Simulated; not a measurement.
```sh
dft run in.yaml --threads 2 --pin off --events-out ev --progress --plain --max-ram 4352MiB
```

```yaml
crystal:
  periodic: [false, false, false]
  atoms:
    - {symbol: C, position_ang: [0.522013, 1.839651, 0.722884]}
    - {symbol: C, position_ang: [0.017019, -0.921706, -0.235427]}
    - {symbol: Si, position_ang: [0.154761, 0.178607, 1.097713]}
    - {symbol: N, position_ang: [-0.615508, -1.809026, -0.876766]}
    - {symbol: H, position_ang: [1.423986, 2.076012, 0.160373]}
    - {symbol: H, position_ang: [0.121450, 2.656310, 1.318988]}
    - {symbol: H, position_ang: [-0.175285, -2.284392, -1.665163]}
    - {symbol: H, position_ang: [-1.573784, -2.090856, -0.673190]}
basis:
  gaussian: {orbitals: def2-TZVPP}
total_charge: 1
hamiltonian: {xc: pbe0, dispersion: d4}
output: {orbitals: {seedname: orbitals}}
```

Work out the structure from the coordinates.

Formula C2H4NSi(+). The point group is C1. Coordination, clear cases only: 1 C bent; 1 Si bent; 1 N trigonal planar.

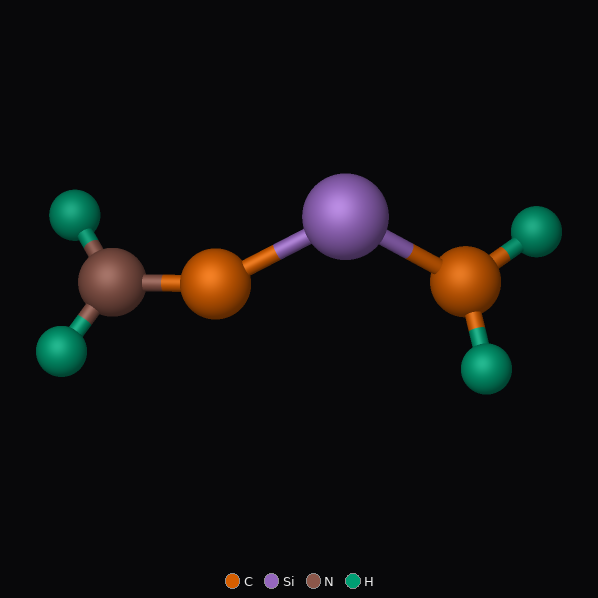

Timing: the PBE0-D4/def2-TZVPP run behind this (8 atoms in its input) took 2.9 s of wall time on 2 threads of Intel Xeon Platinum 8259CL. The host was shared, so the time is rough. The program was a development build.
